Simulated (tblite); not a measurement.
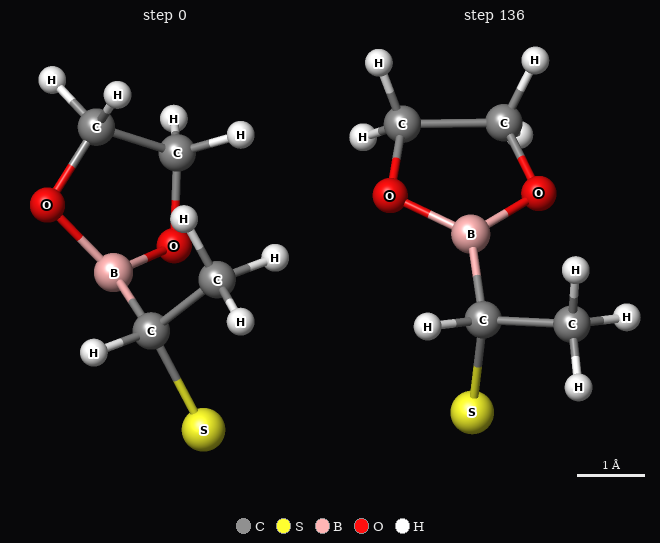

The structure of C$_{4}$H$_{8}$BO$_{2}$S (multiplicity 2) before (left) and after (right) a relaxation, at one scale.

The picture is a ball-and-stick view, seen from a free direction.

Level of theory: tblite, GFN2-xTB geometry optimisation, gas phase. 

What changed between the two?

The energy falls by 30.6 kcal/mol in 136 geometry steps. An H atom moves most after the best rigid fit: 1.55 Å. By element the largest moves are H 1.55 Å, O 1.37 Å, S 0.97 Å, B 0.92 Å, C 0.79 Å. Some distances before and after: B–O 1.455 → 1.361 Å, C–H 1.116 → 1.094 Å, C–S 1.799 → 1.809 Å, C–C 1.539 → 1.548 Å. Among the angles between lasting bonds that change: B–O–C 100.5° → 108.8°, B–O–C 100.6° → 108.8°, S–C–B 109.5° → 104.1°. Cost: 0.77 s on 1 thread of Arm Neoverse V2, on a shared host.
